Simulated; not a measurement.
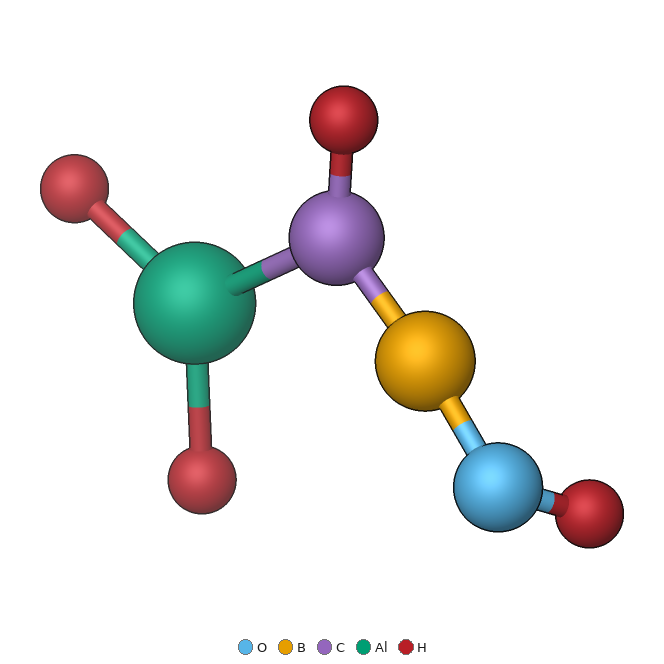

Computed geometry: PBE0-D4/def2-TZVP optimisation. No frequency run is at hand to confirm it as a minimum. Level of theory: RKS PBE0-D4/def2-TZVPP.

What does the calculation give?

The species is CH₄AlBO.
- HOMO energy (Kohn–Sham orbital): −6.79 eV
- LUMO energy (Kohn–Sham orbital): −0.83 eV
- HOMO–LUMO gap: 5.96 eV
- dispersion correction: −11.4 kJ/mol

Time and hardware: the PBE0-D4/def2-TZVPP run behind this (8 atoms in its input) took 2.8 s of wall time on 2 threads of Arm Neoverse V1. The host was shared with other jobs. The program was a development build.
